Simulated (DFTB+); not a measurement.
**Geometry relaxation, with input and output: GaNH3ClO (part 2 of 3)**

The same run, continued: GaNH3ClO, SMILES [NH2][Ga]([OH])[Cl]; GFN1-xTB, R-SCC, dispersion built in (DFTB+ 25.1). The geometry comes from this level: GFN2-xTB.

Geometry of the input (Å):
```
N  -0.4818  1.3670  -0.1478
Ga -0.0711  -0.4195  -0.2242
O  1.3462  -0.8570  0.6923
Cl -1.0166  -1.8640  -1.3947
H  -1.4496  1.6473  -0.2664
H  -0.0817  1.8474  0.6516
H  1.7547  -1.7211  0.6891
```

The program's output, continued:
```
--------------------------------------------------------------------------------

***  Geometry step: 15

 iSCC Total electronic   Diff electronic      SCC error
    1   -0.15266861E+02    0.00000000E+00    0.13018299E-02
    2   -0.15266861E+02    0.32579064E-03    0.59619868E-03
    3   -0.15266861E+02   -0.22490599E-06    0.17835265E-03
    4   -0.15266861E+02   -0.47456767E-07    0.97260619E-04
    5   -0.15266861E+02   -0.15142518E-08    0.23484248E-04
    6   -0.15266861E+02   -0.44637183E-09    0.71023667E-05

Total Energy:                      -15.1888787185 H         -413.3104 eV
Extrapolated to 0K:                -15.1888787185 H         -413.3104 eV
Total Mermin free energy:          -15.1888787185 H         -413.3104 eV
Force related energy:              -15.1888787185 H         -413.3104 eV

Maximal force component:             0.133025E-02
Averaged force norm:                 0.921704E-03

--------------------------------------------------------------------------------

***  Geometry step: 16

 iSCC Total electronic   Diff electronic      SCC error
    1   -0.15266312E+02    0.00000000E+00    0.21139215E-02
    2   -0.15266312E+02    0.54947934E-03    0.96447377E-03
    3   -0.15266313E+02   -0.59561316E-06    0.29199497E-03
    4   -0.15266313E+02   -0.12492069E-06    0.16000011E-03
    5   -0.15266313E+02   -0.39564814E-08    0.38296053E-04
    6   -0.15266313E+02   -0.12165149E-08    0.11690516E-04
    7   -0.15266313E+02   -0.10705925E-09    0.36495103E-05

Total Energy:                      -15.1888933893 H         -413.3108 eV
Extrapolated to 0K:                -15.1888933893 H         -413.3108 eV
Total Mermin free energy:          -15.1888933893 H         -413.3108 eV
Force related energy:              -15.1888933893 H         -413.3108 eV

Maximal force component:             0.122567E-02
Averaged force norm:                 0.102201E-02

--------------------------------------------------------------------------------

***  Geometry step: 17

 iSCC Total electronic   Diff electronic      SCC error
    1   -0.15265365E+02    0.00000000E+00    0.34453252E-02
    2   -0.15265367E+02    0.94733765E-03    0.15595101E-02
    3   -0.15265367E+02   -0.15954255E-05    0.47633307E-03
    4   -0.15265367E+02   -0.33122950E-06    0.26459192E-03
    5   -0.15265367E+02   -0.10525598E-07    0.62425703E-04
    6   -0.15265367E+02   -0.34017589E-08    0.19543093E-04
    7   -0.15265367E+02   -0.28295055E-09    0.87731116E-05

Total Energy:                      -15.1888622279 H         -413.3100 eV
Extrapolated to 0K:                -15.1888622279 H         -413.3100 eV
Total Mermin free energy:          -15.1888622279 H         -413.3100 eV
Force related energy:              -15.1888622279 H         -413.3100 eV

Maximal force component:             0.299234E-02
Averaged force norm:                 0.248995E-02

--------------------------------------------------------------------------------

***  Geometry step: 18

 iSCC Total electronic   Diff electronic      SCC error
    1   -0.15266273E+02    0.00000000E+00    0.32855432E-02
    2   -0.15266274E+02   -0.90582408E-03    0.14954678E-02
    3   -0.15266275E+02   -0.14532578E-05    0.45465681E-03
    4   -0.15266275E+02   -0.30590994E-06    0.25083045E-03
    5   -0.15266275E+02   -0.96640669E-08    0.59266992E-04
    6   -0.15266275E+02   -0.31034038E-08    0.18272468E-04
    7   -0.15266275E+02   -0.27541702E-09    0.88850600E-05

Total Energy:                      -15.1888934481 H         -413.3108 eV
Extrapolated to 0K:                -15.1888934481 H         -413.3108 eV
Total Mermin free energy:          -15.1888934481 H         -413.3108 eV
Force related energy:              -15.1888934481 H         -413.3108 eV

Maximal force component:             0.125129E-02
Averaged force norm:                 0.106738E-02

--------------------------------------------------------------------------------

***  Geometry step: 19

 iSCC Total electronic   Diff electronic      SCC error
    1   -0.15266815E+02    0.00000000E+00    0.40208543E-02
    2   -0.15266816E+02   -0.53993168E-03    0.25304107E-02
    3   -0.15266817E+02   -0.17415459E-05    0.70576042E-03
    4   -0.15266817E+02   -0.59194093E-06    0.34948919E-03
    5   -0.15266817E+02   -0.29506609E-07    0.71550467E-04
    6   -0.15266817E+02   -0.26032900E-08    0.27980227E-04
    7   -0.15266817E+02   -0.83974783E-09    0.12651345E-04
    8   -0.15266817E+02   -0.54084737E-10    0.48522717E-06

Total Energy:                      -15.1888966338 H         -413.3109 eV
Extrapolated to 0K:                -15.1888966338 H         -413.3109 eV
Total Mermin free energy:          -15.1888966338 H         -413.3109 eV
Force related energy:              -15.1888966338 H         -413.3109 eV

Maximal force component:             0.301064E-02
Averaged force norm:                 0.235067E-02

--------------------------------------------------------------------------------

***  Geometry step: 20

 iSCC Total electronic   Diff electronic      SCC error
    1   -0.15266573E+02    0.00000000E+00    0.18831113E-02
    2   -0.15266573E+02    0.24445813E-03    0.11852271E-02
    3   -0.15266573E+02   -0.38218786E-06    0.32776232E-03
    4   -0.15266573E+02   -0.13037539E-06    0.16220595E-03
    5   -0.15266573E+02   -0.64909855E-08    0.32792987E-04
    6   -0.15266573E+02   -0.57027805E-09    0.13368241E-04
    7   -0.15266573E+02   -0.18663471E-09    0.27671341E-05

Total Energy:                      -15.1889075728 H         -413.3112 eV
Extrapolated to 0K:                -15.1889075728 H         -413.3112 eV
Total Mermin free energy:          -15.1889075728 H         -413.3112 eV
Force related energy:              -15.1889075728 H         -413.3112 eV

Maximal force component:             0.124187E-02
Averaged force norm:                 0.114514E-02

--------------------------------------------------------------------------------

***  Geometry step: 21

 iSCC Total electronic   Diff electronic      SCC error
    1   -0.15266535E+02    0.00000000E+00    0.28973584E-02
    2   -0.15266536E+02    0.38403743E-04    0.18387690E-02
    3   -0.15266536E+02   -0.90340712E-06    0.26356488E-03
    4   -0.15266536E+02   -0.35394044E-06    0.18373440E-03
    5   -0.15266536E+02   -0.13074557E-07    0.29999721E-04
    6   -0.15266536E+02   -0.80500762E-09    0.16645398E-04
    7   -0.15266536E+02   -0.13933565E-09    0.58771730E-05

Total Energy:                      -15.1889190446 H         -413.3115 eV
Extrapolated to 0K:                -15.1889190446 H         -413.3115 eV
Total Mermin free energy:          -15.1889190446 H         -413.3115 eV
Force related energy:              -15.1889190446 H         -413.3115 eV

Maximal force component:             0.905841E-03
Averaged force norm:                 0.915422E-03

--------------------------------------------------------------------------------

***  Geometry step: 22

 iSCC Total electronic   Diff electronic      SCC error
    1   -0.15266540E+02    0.00000000E+00    0.22896931E-03
    2   -0.15266540E+02   -0.36538628E-05    0.14535754E-03
    3   -0.15266540E+02   -0.55872800E-08    0.20186895E-04
    4   -0.15266540E+02   -0.22001565E-08    0.13727782E-04
    5   -0.15266540E+02   -0.82428286E-10    0.22206719E-05

Total Energy:                      -15.1889191296 H         -413.3115 eV
Extrapolated to 0K:                -15.1889191296 H         -413.3115 eV
Total Mermin free energy:          -15.1889191296 H         -413.3115 eV
Force related energy:              -15.1889191296 H         -413.3115 eV

Maximal force component:             0.864520E-03
Averaged force norm:                 0.837292E-03

Geometry converged

--------------------------------------------------------------------------------
--------------------------------------------------------------------------------
Pre-SCC initialisation                 +       0.04 ( 14.5%)       0.03 (  7.9%)
SCC                                    +       0.15 ( 59.7%)       0.33 ( 76.5%)
Post-SCC processing                    +       0.06 ( 25.3%)       0.07 ( 15.2%)
--------------------------------------------------------------------------------
Missing                                +       0.00 (  0.5%)       0.00 (  0.5%)
Total                                  =       0.25 (100.0%)       0.43 (100.0%)
--------------------------------------------------------------------------------
```

File detailed.out:
```
Fermi distribution function

Geometry optimization step: 22

********************************************************************************
 iSCC Total electronic   Diff electronic      SCC error
    5   -0.15266540E+02   -0.82428286E-10    0.22206719E-05
********************************************************************************

Coordinates of moved atoms (au):
    1     -0.90125126      2.62389306     -0.33892547
    2     -0.18614423     -0.76489394     -0.28947952
    3      2.61834004     -1.65147138      1.28236476
    4     -1.92742861     -3.50996734     -2.68569047
    5     -2.74498162      3.10499410     -0.49891361
    6     -0.20238968      3.50507142      1.21112148
    7      3.34385536     -3.30762591      1.31954172

 Total charge:    -0.00000000

 Atomic gross charges (e)
 Atom           Charge
    1      -0.50798036
    2       0.54936694
    3      -0.60452630
    4      -0.19170974
    5       0.19979029
    6       0.21098572
    7       0.34407345

Nr. of electrons (up):     24.00000000
Atom populations (up)
 Atom       Population
    1       5.50798036
    2       2.45063306
    3       6.60452630
    4       7.19170974
    5       0.80020971
    6       0.78901428
    7       0.65592655

l-shell populations (up)
 Atom Sh.   l       Population
    1   1   0       1.46486549
    1   2   1       4.04311487
    2   1   0       1.00948754
    2   2   1       0.99789045
    2   3   2       0.44325508
    3   1   0       1.65127537
    3   2   1       4.95325093
    4   1   0       1.89300160
    4   2   1       5.30444476
    4   3   2      -0.00573663
    5   1   0       0.78187062
    5   2   0       0.01833908
    6   1   0       0.76972640
    6   2   0       0.01928789
    7   1   0       0.62848948
    7   2   0       0.02743707

Orbital populations (up)
 Atom Sh.   l   m       Population  Label
    1   1   0   0       1.46486549  s
    1   2   1  -1       1.32217426  p_y
    1   2   1   0       1.47706127  p_z
    1   2   1   1       1.24387934  p_x
    2   1   0   0       1.00948754  s
    2   2   1  -1       0.36041788  p_y
    2   2   1   0       0.30635149  p_z
    2   2   1   1       0.33112107  p_x
    2   3   2  -2       0.08884824  d_xy
    2   3   2  -1       0.07530130  d_yz
    2   3   2   0       0.09603816  d_z2
    2   3   2   1       0.10981643  d_xz
    2   3   2   2       0.07325094  d_x2-y2
    3   1   0   0       1.65127537  s
    3   2   1  -1       1.49865462  p_y
    3   2   1   0       1.80982050  p_z
    3   2   1   1       1.64477582  p_x
    4   1   0   0       1.89300160  s
    4   2   1  -1       1.73576228  p_y
    4   2   1   0       1.74512807  p_z
    4   2   1   1       1.82355442  p_x
    4   3   2  -2      -0.00095003  d_xy
    4   3   2  -1      -0.00081151  d_yz
    4   3   2   0      -0.00164196  d_z2
    4   3   2   1      -0.00119930  d_xz
    4   3   2   2      -0.00113382  d_x2-y2
    5   1   0   0       0.78187062  s
    5   2   0   0       0.01833908  s2
    6   1   0   0       0.76972640  s
    6   2   0   0       0.01928789  s2
    7   1   0   0       0.62848948  s
    7   2   0   0       0.02743707  s2

Fermi level:                        -0.3168921921 H           -8.6231 eV
Band energy:                       -13.6375611231 H         -371.0969 eV
TS:                                  0.0000000000 H            0.0000 eV
Band free energy (E-TS):           -13.6375611231 H         -371.0969 eV
Extrapolated E(0K):                -13.6375611231 H         -371.0969 eV
Input / Output electrons (q):     24.0000000000     24.0000000000

Energy H0:                         -15.3379589468 H         -417.3671 eV
Energy SCC:                          0.0714193316 H            1.9434 eV
Total Electronic energy:           -15.2665396152 H         -415.4237 eV
Repulsive energy:                    0.0794696307 H            2.1625 eV
Halogen correction energy:           0.0000000000 H            0.0000 eV
Total energy:                      -15.1889191296 H         -413.3115 eV
Extrapolated to 0:                 -15.1889191296 H         -413.3115 eV
Total Mermin free energy:          -15.1889191296 H         -413.3115 eV
Force related energy:              -15.1889191296 H         -413.3115 eV

Non-constrained calculation

SCC converged

Full geometry written in geo_end.{xyz|gen}

Total Forces
    1      0.000521093738     -0.000630090153      0.000337749040
    2     -0.000141689516     -0.000816127682     -0.000578894316
    3      0.000763520724     -0.000252079642      0.000320157738
    4      0.000033201088      0.000685777610      0.000271980254
    5     -0.000055642663      0.000244262719      0.000198138804
    6     -0.000864520274      0.000816224948     -0.000468101579
    7     -0.000255963096     -0.000047967800     -0.000081029940

Maximal derivative component:        0.864520E-03 au
Max force for moved atoms::          0.864520E-03 au

Dipole moment:   -0.40118128    0.22347770    0.88671276 au
Dipole moment:   -1.01970117    0.56802369    2.25379921 Debye

Geometry converged
```

Trajectory as extended XYZ (Å, eV, eV/Å), 23 frames, from step=0 to step=22:
```
7
Properties=species:S:1:pos:R:3 step=0 energy=-413.27360
N    -0.4818    1.3670   -0.1478
Ga   -0.0711   -0.4195   -0.2242
O     1.3462   -0.8570    0.6923
Cl   -1.0166   -1.8640   -1.3947
H    -1.4496    1.6473   -0.2664
H    -0.0817    1.8474    0.6516
H     1.7547   -1.7211    0.6891
7
Properties=species:S:1:pos:R:3 step=1 energy=-413.28150
N    -0.4834    1.3663   -0.1536
Ga   -0.0747   -0.3818   -0.2041
O     1.3652   -0.8644    0.6999
Cl   -1.0332   -1.8889   -1.4183
H    -1.4404    1.6478   -0.2608
H    -0.0909    1.8451    0.6462
H     1.7573   -1.7240    0.6907
7
Properties=species:S:1:pos:R:3 step=2 energy=-413.29477
N    -0.4827    1.3666   -0.1511
Ga   -0.0731   -0.3979   -0.2126
O     1.3571   -0.8612    0.6967
Cl   -1.0261   -1.8783   -1.4083
H    -1.4443    1.6476   -0.2632
H    -0.0870    1.8461    0.6485
H     1.7562   -1.7228    0.6900
7
Properties=species:S:1:pos:R:3 step=3 energy=-413.29027
N    -0.4787    1.3812   -0.1570
Ga   -0.0774   -0.3983   -0.2005
O     1.3634   -0.8508    0.6998
Cl   -1.0320   -1.8862   -1.4191
H    -1.4457    1.6504   -0.2594
H    -0.0953    1.8449    0.6449
H     1.7655   -1.7411    0.6913
7
Properties=species:S:1:pos:R:3 step=4 energy=-413.29865
N    -0.4810    1.3727   -0.1535
Ga   -0.0749   -0.3980   -0.2076
O     1.3597   -0.8569    0.6980
Cl   -1.0286   -1.8816   -1.4128
H    -1.4449    1.6487   -0.2616
H    -0.0904    1.8456    0.6470
H     1.7601   -1.7305    0.6906
7
Properties=species:S:1:pos:R:3 step=5 energy=-413.30325
N    -0.4794    1.3794   -0.1598
Ga   -0.0785   -0.4024   -0.2028
O     1.3663   -0.8589    0.6991
Cl   -1.0296   -1.8826   -1.4161
H    -1.4468    1.6505   -0.2598
H    -0.0935    1.8468    0.6481
H     1.7615   -1.7328    0.6913
7
Properties=species:S:1:pos:R:3 step=6 energy=-413.30513
N    -0.4767    1.3902   -0.1698
Ga   -0.0844   -0.4094   -0.1952
O     1.3769   -0.8621    0.7010
Cl   -1.0314   -1.8843   -1.4215
H    -1.4500    1.6534   -0.2568
H    -0.0984    1.8488    0.6499
H     1.7639   -1.7365    0.6925
7
Properties=species:S:1:pos:R:3 step=7 energy=-413.30531
N    -0.4773    1.3877   -0.1676
Ga   -0.0831   -0.4078   -0.1969
O     1.3745   -0.8613    0.7006
Cl   -1.0310   -1.8839   -1.4203
H    -1.4493    1.6527   -0.2575
H    -0.0973    1.8483    0.6495
H     1.7634   -1.7357    0.6922
7
Properties=species:S:1:pos:R:3 step=8 energy=-413.30198
N    -0.4712    1.3812   -0.1866
Ga   -0.0899   -0.4057   -0.1791
O     1.3772   -0.8664    0.6917
Cl   -1.0263   -1.8756   -1.4208
H    -1.4512    1.6548   -0.2526
H    -0.1054    1.8521    0.6525
H     1.7669   -1.7403    0.6949
7
Properties=species:S:1:pos:R:3 step=9 energy=-413.30676
N    -0.4751    1.3854   -0.1743
Ga   -0.0855   -0.4071   -0.1906
O     1.3754   -0.8632    0.6974
Cl   -1.0293   -1.8809   -1.4205
H    -1.4500    1.6535   -0.2557
H    -0.1002    1.8497    0.6506
H     1.7646   -1.7373    0.6932
7
Properties=species:S:1:pos:R:3 step=10 energy=-413.30860
N    -0.4737    1.3860   -0.1773
Ga   -0.0880   -0.4068   -0.1835
O     1.3757   -0.8651    0.6932
Cl   -1.0269   -1.8767   -1.4199
H    -1.4486    1.6529   -0.2543
H    -0.1045    1.8487    0.6477
H     1.7659   -1.7391    0.6942
7
Properties=species:S:1:pos:R:3 step=11 energy=-413.30931
N    -0.4713    1.3870   -0.1821
Ga   -0.0920   -0.4063   -0.1722
O     1.3760   -0.8682    0.6864
Cl   -1.0229   -1.8699   -1.4191
H    -1.4463    1.6522   -0.2520
H    -0.1114    1.8472    0.6430
H     1.7679   -1.7419    0.6959
7
Properties=species:S:1:pos:R:3 step=12 energy=-413.30939
N    -0.4719    1.3868   -0.1809
Ga   -0.0910   -0.4064   -0.1749
O     1.3759   -0.8675    0.6881
Cl   -1.0239   -1.8716   -1.4193
H    -1.4469    1.6523   -0.2526
H    -0.1097    1.8476    0.6441
H     1.7674   -1.7412    0.6955
7
Properties=species:S:1:pos:R:3 step=13 energy=-413.30505
N    -0.4790    1.3911   -0.1853
Ga   -0.1006   -0.4069   -0.1628
O     1.3837   -0.8765    0.6817
Cl   -1.0185   -1.8605   -1.4178
H    -1.4437    1.6461   -0.2564
H    -0.1100    1.8492    0.6428
H     1.7681   -1.7425    0.6977
7
Properties=species:S:1:pos:R:3 step=14 energy=-413.30985
N    -0.4736    1.3878   -0.1819
Ga   -0.0932   -0.4066   -0.1721
O     1.3777   -0.8696    0.6866
Cl   -1.0226   -1.8690   -1.4189
H    -1.4461    1.6509   -0.2535
H    -0.1098    1.8480    0.6438
H     1.7676   -1.7415    0.6960
7
Properties=species:S:1:pos:R:3 step=15 energy=-413.31045
N    -0.4739    1.3883   -0.1819
Ga   -0.0954   -0.4064   -0.1692
O     1.3792   -0.8701    0.6852
Cl   -1.0216   -1.8664   -1.4188
H    -1.4477    1.6494   -0.2554
H    -0.1089    1.8487    0.6436
H     1.7683   -1.7435    0.6965
7
Properties=species:S:1:pos:R:3 step=16 energy=-413.31084
N    -0.4745    1.3893   -0.1818
Ga   -0.0990   -0.4062   -0.1646
O     1.3817   -0.8710    0.6831
Cl   -1.0199   -1.8623   -1.4186
H    -1.4502    1.6470   -0.2586
H    -0.1076    1.8499    0.6433
H     1.7695   -1.7468    0.6973
7
Properties=species:S:1:pos:R:3 step=17 energy=-413.31000
N    -0.4755    1.3908   -0.1816
Ga   -0.1048   -0.4058   -0.1571
O     1.3856   -0.8724    0.6795
Cl   -1.0172   -1.8557   -1.4183
H    -1.4543    1.6431   -0.2638
H    -0.1053    1.8519    0.6427
H     1.7714   -1.7520    0.6986
7
Properties=species:S:1:pos:R:3 step=18 energy=-413.31085
N    -0.4746    1.3894   -0.1818
Ga   -0.0993   -0.4062   -0.1643
O     1.3819   -0.8710    0.6829
Cl   -1.0198   -1.8620   -1.4186
H    -1.4504    1.6469   -0.2588
H    -0.1075    1.8500    0.6432
H     1.7696   -1.7470    0.6974
7
Properties=species:S:1:pos:R:3 step=19 energy=-413.31093
N    -0.4753    1.3892   -0.1790
Ga   -0.0998   -0.4041   -0.1535
O     1.3864   -0.8756    0.6787
Cl   -1.0195   -1.8575   -1.4210
H    -1.4543    1.6432   -0.2644
H    -0.1066    1.8535    0.6407
H     1.7691   -1.7488    0.6984
7
Properties=species:S:1:pos:R:3 step=20 energy=-413.31123
N    -0.4749    1.3893   -0.1803
Ga   -0.0995   -0.4051   -0.1585
O     1.3843   -0.8734    0.6807
Cl   -1.0197   -1.8596   -1.4199
H    -1.4525    1.6449   -0.2618
H    -0.1070    1.8519    0.6419
H     1.7693   -1.7479    0.6979
7
Properties=species:S:1:pos:R:3 step=21 energy=-413.31154
N    -0.4771    1.3884   -0.1793
Ga   -0.0984   -0.4047   -0.1527
O     1.3857   -0.8740    0.6784
Cl   -1.0200   -1.8572   -1.4213
H    -1.4526    1.6429   -0.2642
H    -0.1071    1.8551    0.6408
H     1.7695   -1.7505    0.6983
7
Properties=species:S:1:pos:R:3 step=22 energy=-413.31155
N    -0.4769    1.3885   -0.1794
Ga   -0.0985   -0.4048   -0.1532
O     1.3856   -0.8739    0.6786
Cl   -1.0199   -1.8574   -1.4212
H    -1.4526    1.6431   -0.2640
H    -0.1071    1.8548    0.6409
H     1.7695   -1.7503    0.6983
```

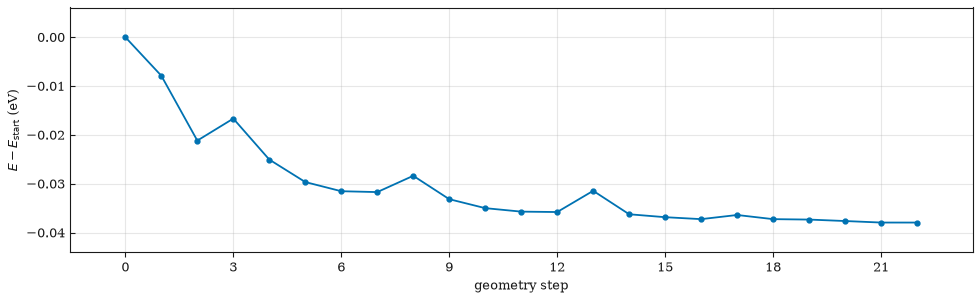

Fig. 1: Progress of the relaxation, step by step (steps are counted from 0).

Timing: the DFTB+ run behind this (7 atoms in its input) took 0.46 s on one thread of AMD EPYC 7R32 (Zen 2). Command: `dftb+ > dftb.out`. The host was shared with other jobs, which can slow a run.
